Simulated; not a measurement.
**Geometry relaxation, with input and output: SiH$_{2}$O$_{2}$ (charge −1)**

SiH$_{2}$O$_{2}$, charge −1, multiplicity 2, computed with r2SCAN/def2-SVP, UKS.

The geometry comes from this level: PBE0-D4/def2-TZVP. Figures and captions count atoms from 1; the log counts them from 0 in places.

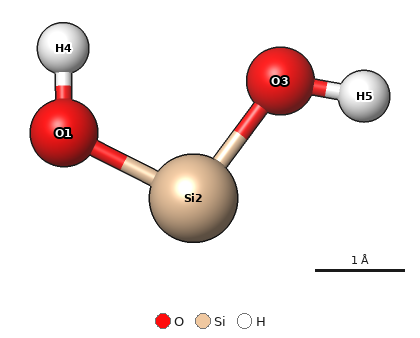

Figure 1. The starting structure (ball-and-stick view, seen on its broad side; atoms are numbered from 1 in the order of the input). Bond lengths as drawn: H–O 0.96 Å and O–Si 1.64 to 1.66 Å.

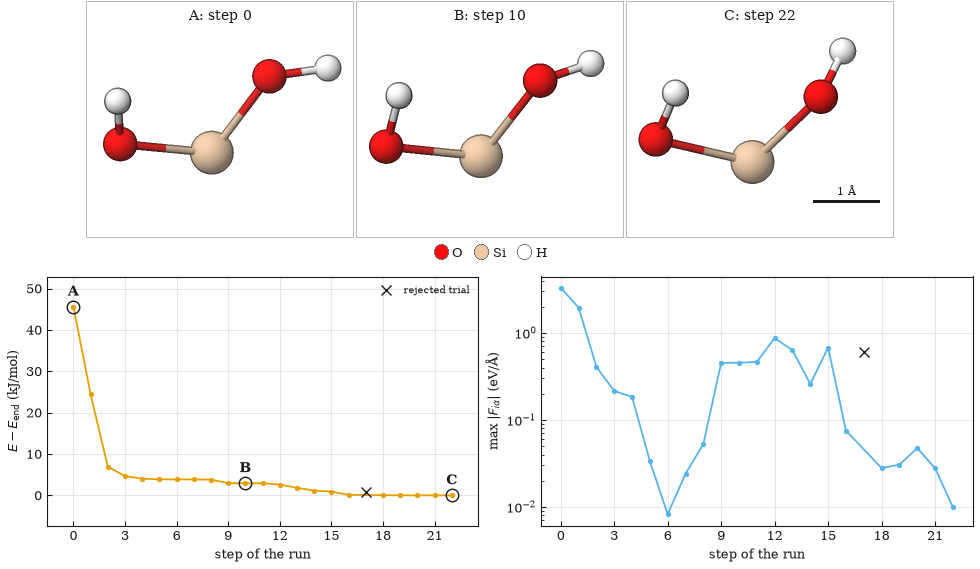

Figure 2. Frames of the relaxation (ball-and-stick view, seen at a tilt) above the curves, on which the letters mark them (the first geometry is step 0 here and step 1 in the log).

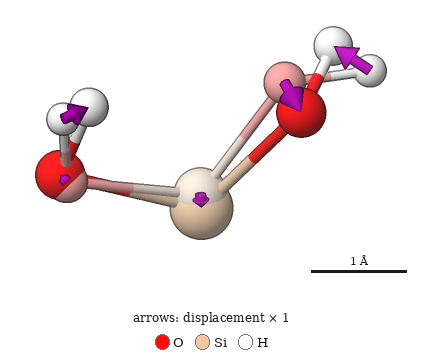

Figure 3. Start (faint) and end (solid) with the displacements as pink arrows, at true length (ball-and-stick view, seen at a tilt). The two geometries are laid on each other by the best rigid fit. The energy falls by 45.6 kJ/mol in 22 geometry steps. The largest force component goes from 3.3 to 0.01 eV/Å. The line search rejected the trial step at point 17 (counted from 0) and went back. The largest move after the best rigid fit is that of H5, 0.47 Å. Largest moves by element: H 0.47 Å, O 0.42 Å, Si 0.16 Å. Among the contacts that change: Si2–O3 1.663 → 1.805 Å, O1–Si2 1.642 → 1.775 Å, O1–H4 0.964 → 0.970 Å, O3–H5 0.960 → 0.964 Å. Among the angles that change: Si2–O1–H4 117.5° → 101.0°, Si2–O3–H5 116.1° → 104.9°, O1–Si2–O3 99.4° → 94.4°. (Atoms are counted from 1 in the order of the input.)

The input that produced these results follows, with the program's output.

Input file:
```yaml
crystal:
  periodic: [false, false, false]
  atoms:
    - {symbol: O, position_ang: [-1.443200, -0.105600, -0.275000]}
    - {symbol: Si, position_ang: [-0.212000, -0.791300, 0.567700]}
    - {symbol: O, position_ang: [1.036000, 0.187500, 0.068600]}
    - {symbol: H, position_ang: [-1.231900, 0.648900, -0.836100]}
    - {symbol: H, position_ang: [1.901100, -0.013100, 0.433400]}
basis:
  gaussian:
    orbitals: def2-SVP
total_charge: -1
magnetization:
  spin_polarized: true
  initial_magnetization: 1
hamiltonian:
  xc: {name: r2SCAN}
relax: {}
```

Launch command:
```bash
dft run run.yaml --threads 1 --pin off --max-ram 3480MiB --events-out events.jsonl --progress --plain --runs-dir runs
```

Output:
```
The last accepted step is kept in runs//last_step.txt (removed where the run ends without a failure and the disk answers)
Functional definition: r2SCAN
  name "r2SCAN"
  parameter k0 = 0.174
  parameter k1 = 0.065
  parameter a1 = 4.9479
  exchange = r2scan_x(k0 = k0, k1 = k1, a1 = a1)
  correlation = r2scan_c
598 factors; their error is unknown
mean field evaluation 1: about -11994.8508 eV, gradient 1.5e1 eV
mean field evaluation 2: about -11994.1165 eV, gradient 2.2e1 eV
mean field evaluation 4: about -11995.7439 eV, gradient 5.5e-1 eV
mean field evaluation 8: about -11995.7476 eV, gradient 2.8e-2 eV
mean field evaluation 16: about -11995.7096 eV, gradient 1.5e-5 eV
mean field -11995.70958365 eV, -440.8341962153 hartree, gradient 1.5e-5 eV, S^2 0.758105; 0 other end points of the search recorded, 0 dependent functions left out
the calculation of the forces begins
reference -11995.70959270 eV, -440.8341965476 hartree; 17, 16 occupied and 39, 40 virtual orbitals, 598 factors
relax step   1: F+E_penalty+E_count = -11995.70958365 eV  Δ(F+E_penalty+E_count) = +0.000e0 eV  max|allowed force component| = 3.300e0 eV/Å  Δτ_max = 0.0000 Å  (30 SCF iters, accepted)
these checks for a lower state are left out or cut short: starts, cluster_reference, orbital_swaps, neighbouring_geometries, increment
598 factors; their error is unknown
mean field -11995.92876480 eV, -440.8422509738 hartree, gradient 2.1e-5 eV, S^2 0.757935; 0 other end points of the search recorded, 0 dependent functions left out
[... from here on the field's lines of each further geometry are left out, up to the last ...]
relax step   2: F+E_penalty+E_count = -11995.92876480 eV  Δ(F+E_penalty+E_count) = -2.192e-1 eV  max|allowed force component| = 1.956e0 eV/Å  Δτ_max = 0.0398 Å  (33 SCF iters, accepted)
relax step   3: F+E_penalty+E_count = -11996.11066287 eV  Δ(F+E_penalty+E_count) = -1.819e-1 eV  max|allowed force component| = 4.079e-1 eV/Å  Δτ_max = 0.0961 Å  (32 SCF iters, accepted)
relax step   4: F+E_penalty+E_count = -11996.13388172 eV  Δ(F+E_penalty+E_count) = -2.322e-2 eV  max|allowed force component| = 2.150e-1 eV/Å  Δτ_max = 0.0358 Å  (33 SCF iters, accepted)
relax step   5: F+E_penalty+E_count = -11996.14049196 eV  Δ(F+E_penalty+E_count) = -6.610e-3 eV  max|allowed force component| = 1.843e-1 eV/Å  Δτ_max = 0.0488 Å  (32 SCF iters, accepted)
relax step   6: F+E_penalty+E_count = -11996.14213761 eV  Δ(F+E_penalty+E_count) = -1.646e-3 eV  max|allowed force component| = 3.346e-2 eV/Å  Δτ_max = 0.0137 Å  (34 SCF iters, accepted)
relax step   7: F+E_penalty+E_count = -11996.14224272 eV  Δ(F+E_penalty+E_count) = -1.051e-4 eV  max|allowed force component| = 8.230e-3 eV/Å  Δτ_max = 0.0048 Å  (33 SCF iters, accepted)
relax step   8: F+E_penalty+E_count = -11996.14238955 eV  Δ(F+E_penalty+E_count) = -1.468e-4 eV  max|allowed force component| = 2.402e-2 eV/Å  Δτ_max = 0.0103 Å  (33 SCF iters, accepted)
relax step   9: F+E_penalty+E_count = -11996.14286365 eV  Δ(F+E_penalty+E_count) = -4.741e-4 eV  max|allowed force component| = 5.290e-2 eV/Å  Δτ_max = 0.0169 Å  (34 SCF iters, accepted)
relax step  10: F+E_penalty+E_count = -11996.15162573 eV  Δ(F+E_penalty+E_count) = -8.762e-3 eV  max|allowed force component| = 4.533e-1 eV/Å  Δτ_max = 0.1148 Å  (36 SCF iters, accepted)
relax step  11: F+E_penalty+E_count = -11996.15193333 eV  Δ(F+E_penalty+E_count) = -3.076e-4 eV  max|allowed force component| = 4.540e-1 eV/Å  Δτ_max = 0.0035 Å  (30 SCF iters, accepted)
relax step  12: F+E_penalty+E_count = -11996.15193663 eV  Δ(F+E_penalty+E_count) = -3.301e-6 eV  max|allowed force component| = 4.643e-1 eV/Å  Δτ_max = 0.0019 Å  (27 SCF iters, accepted)
relax step  13: F+E_penalty+E_count = -11996.15532488 eV  Δ(F+E_penalty+E_count) = -3.388e-3 eV  max|allowed force component| = 8.740e-1 eV/Å  Δτ_max = 0.1954 Å  (37 SCF iters, accepted)
relax step  14: F+E_penalty+E_count = -11996.16310282 eV  Δ(F+E_penalty+E_count) = -7.778e-3 eV  max|allowed force component| = 6.324e-1 eV/Å  Δτ_max = 0.0515 Å  (33 SCF iters, accepted)
relax step  15: F+E_penalty+E_count = -11996.17053319 eV  Δ(F+E_penalty+E_count) = -7.430e-3 eV  max|allowed force component| = 2.588e-1 eV/Å  Δτ_max = 0.0774 Å  (32 SCF iters, accepted)
relax step  16: F+E_penalty+E_count = -11996.17294750 eV  Δ(F+E_penalty+E_count) = -2.414e-3 eV  max|allowed force component| = 6.786e-1 eV/Å  Δτ_max = 0.0956 Å  (35 SCF iters, accepted)
relax step  17: F+E_penalty+E_count = -11996.18096066 eV  Δ(F+E_penalty+E_count) = -8.013e-3 eV  max|allowed force component| = 7.536e-2 eV/Å  Δτ_max = 0.0785 Å  (34 SCF iters, accepted)
relax step  18: F+E_penalty+E_count = -11996.17326760 eV  Δ(F+E_penalty+E_count) = +7.693e-3 eV  max|allowed force component| = 5.984e-1 eV/Å  Δτ_max = 0.0599 Å  (33 SCF iters, rejected (line search))
relax step  19: F+E_penalty+E_count = -11996.18194074 eV  Δ(F+E_penalty+E_count) = -9.801e-4 eV  max|allowed force component| = 2.791e-2 eV/Å  Δτ_max = 0.0287 Å  (33 SCF iters, accepted)
relax step  20: F+E_penalty+E_count = -11996.18212502 eV  Δ(F+E_penalty+E_count) = -1.843e-4 eV  max|allowed force component| = 3.058e-2 eV/Å  Δτ_max = 0.0194 Å  (34 SCF iters, accepted)
relax step  21: F+E_penalty+E_count = -11996.18226662 eV  Δ(F+E_penalty+E_count) = -1.416e-4 eV  max|allowed force component| = 4.747e-2 eV/Å  Δτ_max = 0.0310 Å  (33 SCF iters, accepted)
relax step  22: F+E_penalty+E_count = -11996.18231598 eV  Δ(F+E_penalty+E_count) = -4.937e-5 eV  max|allowed force component| = 2.786e-2 eV/Å  Δτ_max = 0.0052 Å  (33 SCF iters, accepted)
the calculation of the forces begins
reference -11996.18234474 eV, -440.8515698649 hartree; 17, 16 occupied and 39, 40 virtual orbitals, 598 factors
relax step  23: F+E_penalty+E_count = -11996.18233617 eV  Δ(F+E_penalty+E_count) = -2.019e-5 eV  max|allowed force component| = 9.951e-3 eV/Å  Δτ_max = 0.0090 Å  (34 SCF iters, accepted)
598 factors; their error is unknown
mean field -11996.18233617 eV, -440.8515695499 hartree, gradient 1.6e-5 eV, S^2 0.758514; 1 other end points of the search recorded, 0 dependent functions left out
the calculation of the forces begins
reference -11996.18234474 eV, -440.8515698649 hartree; 17, 16 occupied and 39, 40 virtual orbitals, 598 factors
Total energy: -11996.18234474 eV, -440.8515698649 hartree
Atom 0 at    -1.467564    -0.104389    -0.357529 Å, force     0.005203     0.002060    -0.003021 eV/Å
Atom 1 at    -0.277747    -0.829557     0.742206 Å, force    -0.004064     0.004472    -0.003464 eV/Å
Atom 2 at     0.994492     0.405231     0.402138 Å, force    -0.004289     0.003785     0.005974 eV/Å
Atom 3 at    -0.916205     0.543072    -0.825083 Å, force    -0.006801    -0.005596     0.005026 eV/Å
Atom 4 at     1.717024    -0.087957    -0.003132 Å, force     0.009951    -0.004721    -0.004515 eV/Å
Dipole moment:     0.390152     0.330932    -0.442169 e Å
```

Trajectory as extended XYZ (Å, eV, eV/Å), 23 frames, from step=1 to step=23:
```
5
Properties=species:S:1:pos:R:3:forces:R:3 step=1 energy=-11995.70958
O    -1.4432   -0.1056   -0.2750   -2.4598   1.2882  -1.6171
Si   -0.2120   -0.7913    0.5677    0.2678  -3.2998   2.7304
O     1.0360    0.1875    0.0686    2.0411   2.1185  -1.2347
H    -1.2319    0.6489   -0.8361    0.2545   0.0750  -0.0014
H     1.9011   -0.0131    0.4334   -0.1036  -0.1819   0.1227
5
Properties=species:S:1:pos:R:3:forces:R:3 step=2 energy=-11995.92877
O    -1.4604   -0.0994   -0.2840   -1.5880   0.7923  -1.0118
Si   -0.2186   -0.8226    0.5914    0.1871  -1.9559   1.6246
O     1.0385    0.1986    0.0603    1.1451   1.3933  -0.8580
H    -1.2119    0.6538   -0.8355    0.2825  -0.0436   0.1011
H     1.9024   -0.0040    0.4263   -0.0266  -0.1861   0.1441
5
Properties=species:S:1:pos:R:3:forces:R:3 step=3 energy=-11996.11066
O    -1.4877   -0.0891   -0.2983   -0.4079   0.2699  -0.3135
Si   -0.2369   -0.8856    0.6378    0.1222   0.0324   0.0019
O     1.0165    0.2323    0.0283    0.1380   0.1866  -0.1178
H    -1.1186    0.6523   -0.8128    0.1385  -0.3965   0.3531
H     1.8767    0.0165    0.4035    0.0091  -0.0923   0.0763
5
Properties=species:S:1:pos:R:3:forces:R:3 step=4 energy=-11996.13388
O    -1.5229   -0.0907   -0.3048    0.0444   0.1345  -0.0982
Si   -0.2412   -0.8773    0.6298    0.1364   0.1660  -0.1025
O     1.0319    0.2518    0.0170   -0.1365  -0.0370  -0.0010
H    -1.0969    0.6345   -0.7937    0.0324  -0.2150   0.1813
H     1.8791    0.0082    0.4103   -0.0767  -0.0484   0.0205
5
Properties=species:S:1:pos:R:3:forces:R:3 step=5 energy=-11996.14049
O    -1.5226   -0.0876   -0.3067    0.0909   0.0216   0.0037
Si   -0.2405   -0.8802    0.6321    0.0090   0.1843  -0.1466
O     1.0123    0.2627    0.0050   -0.0791  -0.0956   0.0605
H    -1.0534    0.6226   -0.7748   -0.0125  -0.1149   0.0894
H     1.8542    0.0089    0.4030   -0.0083   0.0045  -0.0070
5
Properties=species:S:1:pos:R:3:forces:R:3 step=6 energy=-11996.14214
O    -1.5237   -0.0879   -0.3062    0.0335   0.0157  -0.0040
Si   -0.2407   -0.8738    0.6267   -0.0032  -0.0010  -0.0002
O     1.0080    0.2645    0.0055   -0.0249  -0.0073   0.0042
H    -1.0433    0.6160   -0.7684   -0.0123  -0.0105   0.0037
H     1.8496    0.0076    0.4010    0.0070   0.0031  -0.0037
5
Properties=species:S:1:pos:R:3:forces:R:3 step=7 energy=-11996.14224
O    -1.5215   -0.0866   -0.3054   -0.0036   0.0003   0.0006
Si   -0.2415   -0.8756    0.6275   -0.0030  -0.0014  -0.0002
O     1.0044    0.2656    0.0085    0.0031  -0.0002   0.0082
H    -1.0403    0.6150   -0.7694    0.0019  -0.0010  -0.0025
H     1.8489    0.0080    0.3975    0.0016   0.0022  -0.0062
5
Properties=species:S:1:pos:R:3:forces:R:3 step=8 energy=-11996.14239
O    -1.5207   -0.0843   -0.3034   -0.0240  -0.0072   0.0043
Si   -0.2424   -0.8774    0.6273    0.0006  -0.0029   0.0009
O     1.0008    0.2706    0.0167    0.0227   0.0081   0.0151
H    -1.0375    0.6117   -0.7731    0.0101   0.0034  -0.0089
H     1.8498    0.0058    0.3911   -0.0093  -0.0013  -0.0114
5
Properties=species:S:1:pos:R:3:forces:R:3 step=9 energy=-11996.14286
O    -1.5203   -0.0809   -0.2999   -0.0415  -0.0111   0.0072
Si   -0.2429   -0.8796    0.6263    0.0018  -0.0049   0.0011
O     0.9962    0.2798    0.0302    0.0529   0.0142   0.0305
H    -1.0340    0.6061   -0.7795    0.0161   0.0032  -0.0153
H     1.8510    0.0010    0.3815   -0.0292  -0.0014  -0.0235
5
Properties=species:S:1:pos:R:3:forces:R:3 step=10 energy=-11996.15163
O    -1.5244   -0.0547   -0.2750   -0.0541  -0.0754   0.0842
Si   -0.2388   -0.8858    0.6114    0.0005  -0.0227   0.0135
O     0.9892    0.3366    0.1297   -0.4533   0.2489  -0.0404
H    -1.0257    0.5632   -0.8262    0.0682   0.0744  -0.1104
H     1.8497   -0.0330    0.3187    0.4387  -0.2251   0.0531
5
Properties=species:S:1:pos:R:3:forces:R:3 step=11 energy=-11996.15193
O    -1.5240   -0.0553   -0.2761   -0.0518  -0.0723   0.0802
Si   -0.2388   -0.8868    0.6105   -0.0002  -0.0226   0.0140
O     0.9878    0.3384    0.1324   -0.4540   0.2488  -0.0363
H    -1.0236    0.5631   -0.8253    0.0629   0.0718  -0.1083
H     1.8485   -0.0329    0.3171    0.4431  -0.2258   0.0504
5
Properties=species:S:1:pos:R:3:forces:R:3 step=12 energy=-11996.15194
O    -1.5237   -0.0558   -0.2768   -0.0523  -0.0735   0.0809
Si   -0.2386   -0.8880    0.6092   -0.0005  -0.0226   0.0140
O     0.9874    0.3391    0.1342   -0.4643   0.2536  -0.0374
H    -1.0232    0.5635   -0.8250    0.0634   0.0730  -0.1091
H     1.8482   -0.0324    0.3171    0.4537  -0.2306   0.0516
5
Properties=species:S:1:pos:R:3:forces:R:3 step=13 energy=-11996.15532
O    -1.4995   -0.0662   -0.3094   -0.1985  -0.1672   0.0541
Si   -0.2325   -0.9634    0.5338    0.1529   0.3135  -0.0771
O     0.9399    0.4096    0.3101    0.8257  -0.6472   0.0743
H    -0.9859    0.5619   -0.8352    0.0939   0.0763  -0.0644
H     1.8280   -0.0156    0.2593   -0.8740   0.4246   0.0131
5
Properties=species:S:1:pos:R:3:forces:R:3 step=14 energy=-11996.16310
O    -1.4972   -0.0670   -0.3114   -0.2771  -0.2255   0.1230
Si   -0.2430   -0.9367    0.5766    0.1541   0.2476  -0.0624
O     0.9478    0.4091    0.3045    0.5914  -0.5162   0.0598
H    -0.9756    0.5547   -0.8319    0.1641   0.1640  -0.1469
H     1.8180   -0.0337    0.2208   -0.6324   0.3302   0.0265
5
Properties=species:S:1:pos:R:3:forces:R:3 step=15 energy=-11996.17053
O    -1.5161   -0.0620   -0.2930    0.0697   0.0177  -0.0025
Si   -0.2470   -0.8824    0.6316    0.0547   0.1040  -0.0414
O     0.9808    0.3907    0.2498   -0.2588   0.0257   0.0982
H    -0.9937    0.5452   -0.8414   -0.0287  -0.0413   0.0011
H     1.8260   -0.0651    0.2116    0.1632  -0.1061  -0.0554
5
Properties=species:S:1:pos:R:3:forces:R:3 step=16 energy=-11996.17295
O    -1.5044   -0.0688   -0.3079    0.1209   0.0988  -0.0900
Si   -0.2405   -0.8809    0.6316   -0.1221  -0.0996   0.0386
O     0.9701    0.4117    0.3424    0.6786  -0.2678  -0.1313
H    -0.9719    0.5379   -0.8518   -0.1092  -0.0952   0.0715
H     1.7967   -0.0735    0.1442   -0.5682   0.3638   0.1112
5
Properties=species:S:1:pos:R:3:forces:R:3 step=17 energy=-11996.18096
O    -1.4958   -0.0646   -0.3138    0.0754   0.0147  -0.0290
Si   -0.2613   -0.8660    0.6752    0.0067   0.0108   0.0088
O     0.9845    0.4060    0.3795   -0.0445   0.0128   0.0168
H    -0.9416    0.5211   -0.8551   -0.0556  -0.0078   0.0188
H     1.7643   -0.0701    0.0728    0.0181  -0.0306  -0.0153
5
Properties=species:S:1:pos:R:3:forces:R:3 step=18 energy=-11996.17327 accepted=F
O    -1.4604   -0.1002   -0.3465   -0.5984  -0.3357   0.1747
Si   -0.2637   -0.8374    0.7104    0.0910  -0.1505   0.1360
O     0.9960    0.4033    0.3935   -0.0551   0.1738   0.0622
H    -0.9637    0.5507   -0.8419    0.3990   0.3994  -0.2957
H     1.7418   -0.0900    0.0431    0.1635  -0.0870  -0.0772
5
Properties=species:S:1:pos:R:3:forces:R:3 step=19 energy=-11996.18194
O    -1.4835   -0.0831   -0.3316   -0.0279  -0.0107  -0.0013
Si   -0.2649   -0.8521    0.7000    0.0064   0.0001   0.0022
O     0.9884    0.4062    0.3849    0.0107   0.0049   0.0052
H    -0.9414    0.5354   -0.8453    0.0167   0.0074  -0.0028
H     1.7513   -0.0800    0.0507   -0.0059  -0.0017  -0.0032
5
Properties=species:S:1:pos:R:3:forces:R:3 step=20 energy=-11996.18212
O    -1.4793   -0.0893   -0.3388   -0.0225  -0.0059  -0.0023
Si   -0.2683   -0.8445    0.7130    0.0042  -0.0027   0.0026
O     0.9915    0.4061    0.3917    0.0306  -0.0101  -0.0101
H    -0.9361    0.5377   -0.8412    0.0153   0.0040   0.0004
H     1.7421   -0.0835    0.0339   -0.0277   0.0147   0.0094
5
Properties=species:S:1:pos:R:3:forces:R:3 step=21 energy=-11996.18227
O    -1.4719   -0.0985   -0.3502   -0.0081  -0.0074   0.0024
Si   -0.2745   -0.8337    0.7337   -0.0008   0.0082  -0.0068
O     0.9947    0.4056    0.4001    0.0475  -0.0325  -0.0244
H    -0.9244    0.5406   -0.8327    0.0085   0.0006   0.0038
H     1.7261   -0.0876    0.0077   -0.0470   0.0311   0.0251
5
Properties=species:S:1:pos:R:3:forces:R:3 step=22 energy=-11996.18232
O    -1.4704   -0.1015   -0.3537   -0.0078  -0.0069   0.0036
Si   -0.2758   -0.8313    0.7370    0.0011   0.0007   0.0006
O     0.9953    0.4055    0.4011    0.0261  -0.0194  -0.0159
H    -0.9222    0.5420   -0.8293    0.0084   0.0066  -0.0030
H     1.7230   -0.0882    0.0035   -0.0279   0.0191   0.0148
5
Properties=species:S:1:pos:R:3:forces:R:3 step=23 energy=-11996.18234
O    -1.4676   -0.1044   -0.3575    0.0052   0.0021  -0.0030
Si   -0.2777   -0.8296    0.7422   -0.0041   0.0045  -0.0035
O     0.9945    0.4052    0.4021   -0.0043   0.0038   0.0060
H    -0.9162    0.5431   -0.8251   -0.0068  -0.0056   0.0050
H     1.7170   -0.0880   -0.0031    0.0100  -0.0047  -0.0045
```

Summary:

```csv
quantity,value
outcome,converged
total energy,−440.851570 hartree
basis functions,56
largest force,0.012 eV/Å
⟨S²⟩,0.759
SCF solution under orbital rotations,stable
hardware,"1 thread of Intel Xeon @ 2.50GHz (Skylake/Cascade Lake), 12 GiB of memory available, shared host"
wall time,1.8 min
peak memory,0.17 GiB
```
